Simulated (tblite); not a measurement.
**C$_{3}$H$_{10}$OSi$_{2}$: geometry relaxation**

The run: geometry relaxation of C$_{3}$H$_{10}$OSi$_{2}$, SMILES [SiH3][SiH2]C1COC1. Method and program: GFN2-xTB geometry optimisation, gas phase (tblite 0.8.0).

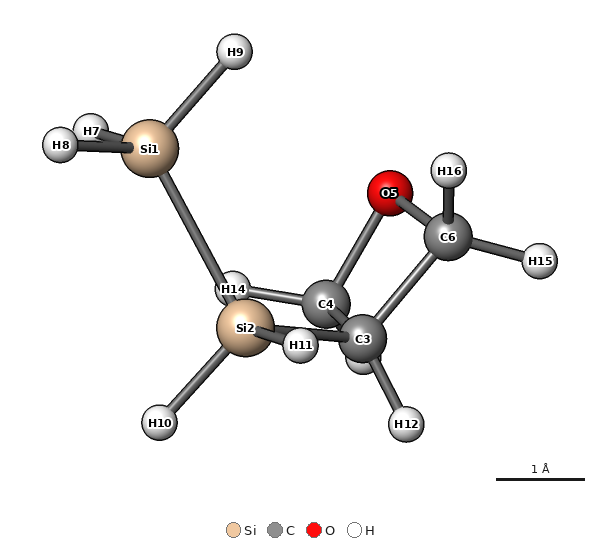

*The input geometry (ball-and-stick view, seen at a tilt; atoms are numbered from 1 in the order of the input).*

Bond lengths as drawn: C–C 1.53 Å, C–H 1.09 to 1.11 Å, C–O 1.45 to 1.47 Å, C–Si 1.89 Å, H–Si 1.47 to 1.49 Å and Si–Si 2.32 Å.

Summary

```csv
quantity,value
outcome,converged
total energy,−516.9971 eV
hardware,"1 CPU thread, shared host"
peak memory,0.18 GiB
```

Input file
```
{"job": {"kind": "relax", "xc": "GFN2-xTB", "basis": "xTB"}, "charge": 0, "multiplicity": 1}
Si     1.921000    -1.368400     0.249600
Si     1.081200     0.661100    -0.504400
C     -0.725400     0.934200    -0.008700
C     -1.693200    -0.211600    -0.310300
O     -1.727900    -0.582600     1.109200
C     -1.094700     0.672800     1.449400
H      1.134000    -2.485800    -0.339200
H      3.340600    -1.515800    -0.155000
H      1.849700    -1.438500     1.735900
H      1.206700     0.729300    -1.971900
H      1.907200     1.764300     0.056900
H     -1.094800     1.901500    -0.380000
H     -2.691600     0.081500    -0.642100
H     -1.328600    -1.043600    -0.927800
H     -1.817700     1.380300     1.887500
H     -0.274100     0.530200     2.175600
```

The first line tells a small driver script what to run in tblite; the rest is the geometry in Å.

Launched with:
```bash
OMP_NUM_THREADS=1 python <driver script> task.json out
```

The program's output
```
step      E/eV     max force
  0    -516.88961    1.283
  1    -516.94047    0.344
  2    -516.95355    0.244
  3    -516.96167    0.247
  4    -516.96859    0.196
  5    -516.97242    0.189
  6    -516.97774    0.199
  7    -516.98269    0.208
  8    -516.98699    0.154
  9    -516.98963    0.128
 10    -516.99135    0.111
 11    -516.99265    0.099
 12    -516.99349    0.060
 13    -516.99394    0.040
 14    -516.99424    0.057
 15    -516.99446    0.045
 16    -516.99461    0.031
 17    -516.99473    0.030
 18    -516.99485    0.041
 19    -516.99499    0.046
 20    -516.99514    0.030
 21    -516.99525    0.024
 22    -516.99535    0.027
 23    -516.99547    0.038
 24    -516.99560    0.038
 25    -516.99574    0.030
 26    -516.99587    0.034
 27    -516.99598    0.028
 28    -516.99608    0.032
 29    -516.99615    0.026
 30    -516.99622    0.018
 31    -516.99629    0.020
 32    -516.99637    0.026
 33    -516.99644    0.022
 34    -516.99650    0.020
 35    -516.99656    0.022
 36    -516.99664    0.025
 37    -516.99674    0.031
 38    -516.99685    0.029
 39    -516.99692    0.016
 40    -516.99697    0.013
 41    -516.99700    0.016
 42    -516.99703    0.013
 43    -516.99705    0.013
 44    -516.99707    0.013
 45    -516.99708    0.012
 46    -516.99710    0.012
 47    -516.99712    0.009
```

Trajectory as extended XYZ (Å, eV, eV/Å), 7 of the 48 frames kept, from step=0 to step=47
```
16
Properties=species:S:1:pos:R:3:forces:R:3 step=0 energy=-516.88961
Si    1.9210   -1.3684    0.2496   -0.1810  -0.0870   0.1350
Si    1.0812    0.6611   -0.5044    0.7020  -0.2310   0.1330
C    -0.7254    0.9342   -0.0087   -0.5340   0.5610  -0.2230
C    -1.6932   -0.2116   -0.3103    0.1880  -0.7040   0.8390
O    -1.7279   -0.5826    1.1092    0.2480   0.8970  -0.8830
C    -1.0947    0.6728    1.4494    0.1300  -0.4870   0.4180
H     1.1340   -2.4858   -0.3392    0.3140   0.1930   0.2310
H     3.3406   -1.5158   -0.1550   -0.3290  -0.0500   0.1230
H     1.8497   -1.4385    1.7359    0.0770  -0.1120  -0.4340
H     1.2067    0.7293   -1.9719   -0.1900   0.1480   0.0700
H     1.9072    1.7643    0.0569   -0.3330  -0.0660  -0.1370
H    -1.0948    1.9015   -0.3800    0.1030  -0.1510   0.0860
H    -2.6916    0.0815   -0.6421    0.0130   0.0720  -0.0410
H    -1.3286   -1.0436   -0.9278   -0.0730   0.1540   0.1130
H    -1.8177    1.3803    1.8875    0.0790  -0.1380  -0.1660
H    -0.2741    0.5302    2.1756   -0.2160   0.0020  -0.2640
16
Properties=species:S:1:pos:R:3:forces:R:3 step=8 energy=-516.98699
Si    1.8967   -1.3679    0.2589   -0.0100  -0.1330   0.0760
Si    1.0901    0.6506   -0.4938    0.1320   0.0400   0.0120
C    -0.7233    0.9558   -0.0224   -0.1180  -0.0040   0.0390
C    -1.6732   -0.2135   -0.2997   -0.0630  -0.0990   0.0650
O    -1.7087   -0.5577    1.0877    0.0230   0.0380  -0.0820
C    -1.0748    0.6721    1.4415   -0.0510  -0.0450   0.0670
H     1.1750   -2.5116   -0.3023   -0.0200  -0.0250   0.0180
H     3.2964   -1.5410   -0.1318    0.0560   0.0070  -0.0230
H     1.8657   -1.4882    1.7181   -0.0200  -0.0200   0.0110
H     1.1476    0.7757   -1.9525   -0.0460   0.0330  -0.1190
H     1.8384    1.7962    0.0422   -0.0270   0.0600   0.0240
H    -1.0875    1.9163   -0.3856    0.0000   0.0140  -0.0090
H    -2.6680    0.0875   -0.6497    0.0050  -0.0070  -0.0420
H    -1.3156   -1.0475   -0.9081    0.0450   0.0390  -0.0610
H    -1.8061    1.3691    1.8696    0.0700   0.0330   0.0420
H    -0.2602    0.5130    2.1528    0.0220   0.0670  -0.0190
16
Properties=species:S:1:pos:R:3:forces:R:3 step=16 energy=-516.99461
Si    1.8942   -1.3822    0.2668   -0.0090  -0.0060   0.0060
Si    1.0967    0.6527   -0.4953   -0.0090   0.0100   0.0140
C    -0.7246    0.9559   -0.0229   -0.0280   0.0110   0.0080
C    -1.6707   -0.2157   -0.3022   -0.0040  -0.0140   0.0030
O    -1.7074   -0.5559    1.0848    0.0110   0.0040  -0.0110
C    -1.0719    0.6726    1.4416    0.0020  -0.0060   0.0150
H     1.1733   -2.5311   -0.2886   -0.0100   0.0150   0.0100
H     3.2969   -1.5462   -0.1300    0.0040   0.0030  -0.0010
H     1.8610   -1.5084    1.7267   -0.0150   0.0050  -0.0130
H     1.1213    0.7949   -1.9599    0.0050  -0.0040  -0.0060
H     1.8145    1.8199    0.0446   -0.0030  -0.0150  -0.0020
H    -1.0882    1.9162   -0.3865   -0.0010   0.0160  -0.0110
H    -2.6642    0.0788   -0.6618    0.0030  -0.0040  -0.0080
H    -1.2998   -1.0385   -0.9188    0.0220  -0.0060  -0.0010
H    -1.7910    1.3738    1.8828    0.0100   0.0040   0.0000
H    -0.2476    0.5222    2.1434    0.0220  -0.0120  -0.0020
16
Properties=species:S:1:pos:R:3:forces:R:3 step=24 energy=-516.99560
Si    1.8891   -1.3798    0.2668   -0.0270  -0.0090   0.0160
Si    1.0910    0.6539   -0.4955    0.0160   0.0280   0.0070
C    -0.7293    0.9616   -0.0244   -0.0060  -0.0050   0.0100
C    -1.6667   -0.2168   -0.3034    0.0020  -0.0110  -0.0050
O    -1.7031   -0.5563    1.0839   -0.0020   0.0300  -0.0240
C    -1.0668    0.6717    1.4412    0.0060   0.0020   0.0120
H     1.1605   -2.5266   -0.2817    0.0000   0.0040  -0.0080
H     3.2924   -1.5440   -0.1283   -0.0060  -0.0040   0.0020
H     1.8468   -1.5068    1.7259    0.0010   0.0100  -0.0010
H     1.1201    0.7938   -1.9593    0.0020   0.0020  -0.0210
H     1.8114    1.8176    0.0472    0.0010  -0.0040  -0.0020
H    -1.0951    1.9221   -0.3879   -0.0030  -0.0180   0.0120
H    -2.6610    0.0660   -0.6696    0.0010  -0.0030   0.0060
H    -1.2820   -1.0357   -0.9169    0.0020  -0.0150  -0.0070
H    -1.7794    1.3724    1.8933   -0.0030  -0.0100  -0.0030
H    -0.2355    0.5158    2.1337    0.0170   0.0010   0.0040
16
Properties=species:S:1:pos:R:3:forces:R:3 step=31 energy=-516.99629
Si    1.8751   -1.3759    0.2698   -0.0090   0.0020   0.0030
Si    1.0913    0.6615   -0.4991    0.0040   0.0140   0.0050
C    -0.7294    0.9637   -0.0253   -0.0050  -0.0080   0.0020
C    -1.6606   -0.2200   -0.3057   -0.0030  -0.0060   0.0130
O    -1.7013   -0.5554    1.0825    0.0180  -0.0020  -0.0080
C    -1.0597    0.6695    1.4413   -0.0040  -0.0050  -0.0030
H     1.1483   -2.5218   -0.2825   -0.0090   0.0030   0.0010
H     3.2778   -1.5446   -0.1231    0.0110  -0.0060  -0.0010
H     1.8353   -1.4991    1.7291   -0.0100   0.0040   0.0010
H     1.1213    0.7946   -1.9645    0.0040   0.0120   0.0020
H     1.8145    1.8208    0.0495   -0.0050  -0.0030  -0.0160
H    -1.1042    1.9224   -0.3839    0.0080  -0.0140   0.0010
H    -2.6558    0.0551   -0.6756    0.0100   0.0000  -0.0020
H    -1.2687   -1.0397   -0.9152   -0.0070   0.0110   0.0070
H    -1.7700    1.3674    1.9013    0.0150  -0.0020  -0.0010
H    -0.2215    0.5103    2.1262   -0.0190   0.0000  -0.0030
16
Properties=species:S:1:pos:R:3:forces:R:3 step=39 energy=-516.99692
Si    1.8621   -1.3713    0.2723    0.0030   0.0120  -0.0080
Si    1.0952    0.6701   -0.5033    0.0020   0.0040  -0.0120
C    -0.7260    0.9599   -0.0255    0.0020   0.0040  -0.0020
C    -1.6533   -0.2266   -0.3056    0.0040  -0.0020   0.0120
O    -1.6924   -0.5618    1.0823   -0.0110  -0.0030   0.0110
C    -1.0517    0.6632    1.4415    0.0000  -0.0060  -0.0010
H     1.1253   -2.5101   -0.2810   -0.0050  -0.0010   0.0020
H     3.2649   -1.5530   -0.1151    0.0060  -0.0090   0.0050
H     1.8114   -1.4862    1.7318   -0.0030  -0.0020   0.0020
H     1.1263    0.8116   -1.9679   -0.0030  -0.0040  -0.0010
H     1.8170    1.8328    0.0371   -0.0010   0.0030   0.0070
H    -1.1084    1.9155   -0.3820    0.0070   0.0140  -0.0030
H    -2.6485    0.0468   -0.6771    0.0100  -0.0090   0.0050
H    -1.2585   -1.0458   -0.9134   -0.0080   0.0070  -0.0050
H    -1.7577    1.3623    1.9060   -0.0070  -0.0120  -0.0080
H    -0.2133    0.5015    2.1248    0.0040   0.0040  -0.0040
16
Properties=species:S:1:pos:R:3:forces:R:3 step=47 energy=-516.99712
Si    1.8600   -1.3681    0.2711    0.0000   0.0030  -0.0020
Si    1.0968    0.6740   -0.5067    0.0030  -0.0050  -0.0040
C    -0.7245    0.9590   -0.0252    0.0010   0.0040  -0.0040
C    -1.6509   -0.2285   -0.3045    0.0020  -0.0010  -0.0010
O    -1.6889   -0.5646    1.0831    0.0020  -0.0040   0.0000
C    -1.0494    0.6611    1.4417    0.0010  -0.0020  -0.0020
H     1.1170   -2.5044   -0.2791   -0.0020  -0.0020  -0.0050
H     3.2633   -1.5605   -0.1099    0.0000  -0.0040   0.0010
H     1.8030   -1.4823    1.7304    0.0010   0.0030   0.0050
H     1.1263    0.8155   -1.9716   -0.0020  -0.0020   0.0070
H     1.8165    1.8374    0.0362   -0.0030  -0.0020   0.0010
H    -1.1060    1.9154   -0.3809   -0.0070   0.0060  -0.0020
H    -2.6466    0.0428   -0.6752    0.0010   0.0010   0.0040
H    -1.2565   -1.0465   -0.9139    0.0010   0.0000  -0.0040
H    -1.7579    1.3577    1.9057    0.0010  -0.0020   0.0000
H    -0.2097    0.5010    2.1238    0.0000   0.0050   0.0040
```

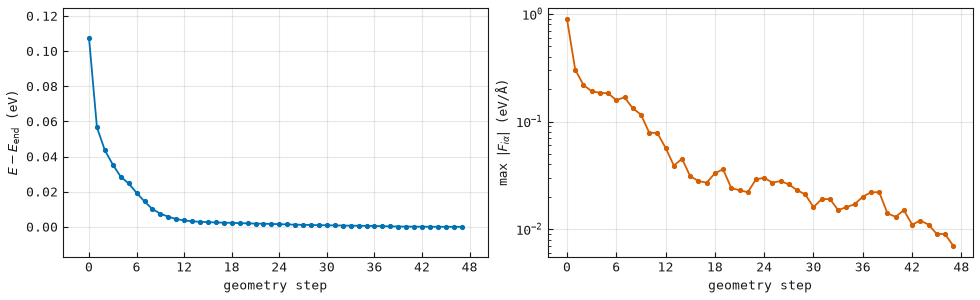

*Progress of the relaxation, step by step (steps are counted from 0).*

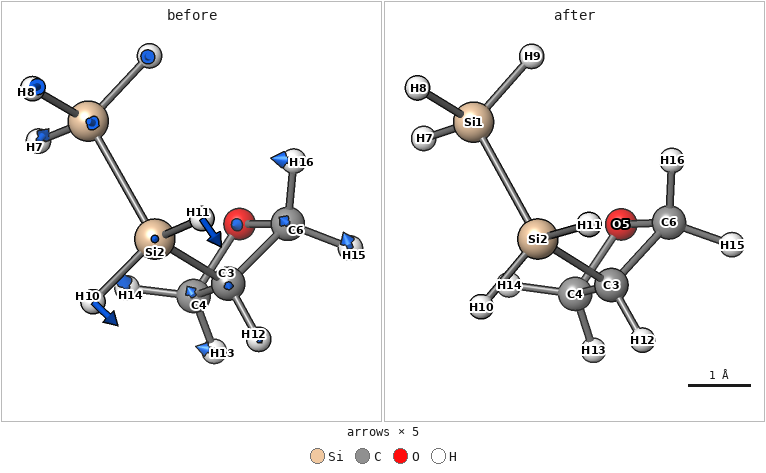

*Before (left) and after (right) the relaxation, at one scale (ball-and-stick view, seen at a tilt). The blue arrows give the displacements, magnified 5 times.*

The largest moves after the best rigid fit, 0.12 Å, are those of H10 and H11. Largest moves by element: H 0.12 Å, Si 0.07 Å, O 0.05 Å, C 0.05 Å. Among the contacts that change: C4–O5 1.468 → 1.428 Å, Si1–H7 1.488 → 1.465 Å, O5–C6 1.447 → 1.428 Å, Si1–H8 1.483 → 1.467 Å. Among the angles that change: Si1–Si2–H10 109.4° → 114.4°, C3–Si2–H10 109.6° → 104.8°, C3–Si2–H11 108.9° → 104.8°. After 47 geometry steps the energy has fallen by 0.108 eV. The largest force component goes from 0.9 to 0.007 eV/Å. (Atoms are counted from 1 in the order of the input.)

Time and hardware: the GFN2-xTB geometry optimisation behind this (16 atoms in its input) took 0.3 s of wall time on one thread of Arm Neoverse V1. The machine was shared, so the time is rough.
